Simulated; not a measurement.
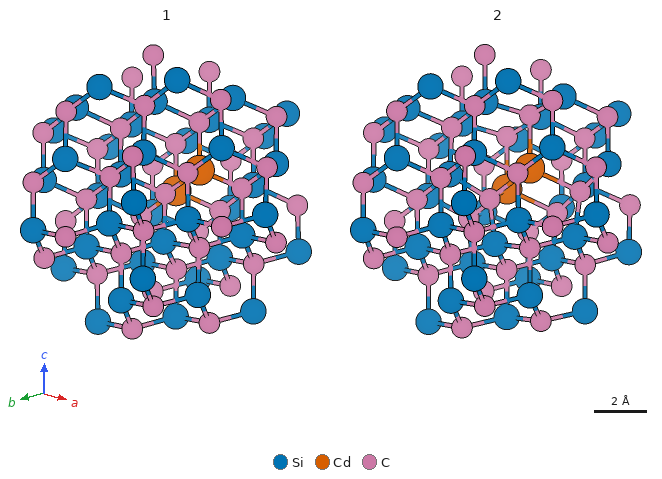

Two geometries of a defect cell of composition Si$_{46}$Cd$_{2}$C$_{48}$, drawn at one scale. One is the start of a relaxation, the other its converged end. Style: ball-and-stick. Shown: the atoms within 5.8 Å of the atom that moves most (axes of the cell of the calculation (origin shifted)), from a free direction.

These are results of an electronic-structure code, DFT, PBEsol, PAW, plane waves, not measurements. Set-up: plane-wave cutoff 420 eV; k-point mesh 1 × 1 × 1; mesh shifted by (0.25, 0.25, 0.25); no spin polarisation; atoms relaxed in a fixed cell; force threshold 0.03 eV/Å; at most 80 steps.

Which of the two is the end point?

Structure 2 is the relaxed one. The atom that moves furthest is a C atom (0.33 Å along [−3 2 −3]). Largest moves by element: C 0.33 Å, Cd 0.13 Å, Si 0.12 Å. The cell stays as it was. Some distances before and after: C–Cd 1.817 → 2.160 Å, C–Cd 1.879 → 2.166 Å, C–Cd 1.890 → 2.117 Å, C–Cd 1.932 → 2.155 Å. Bond angles that change, for instance: Cd–C–Cd 109.7° → 91.4°, Si–C–Si 107.8° → 124.5°, Si–C–Cd 113.8° → 100.2°. Over 4 accepted moves (5 points after the start) the energy falls by 6.966 eV per cell of the calculation. The largest force component goes from 6.7 to 0.014 eV/Å. The line search rejected the trial step at point 3 of the run.

The PBEsol relaxation behind this (96 atoms in its input) needed 10 s of wall time on one NVIDIA H100 GPU, with 4 threads of AMD EPYC 7R13. The command was `dft run in.yaml --threads 4 --pin off --max-ram 42750MiB --runs-dir r --events-out ev --progress --plain --backend cuda --devices 0, --max-vram 37GiB`. The host was shared with other jobs. The program was a development build.
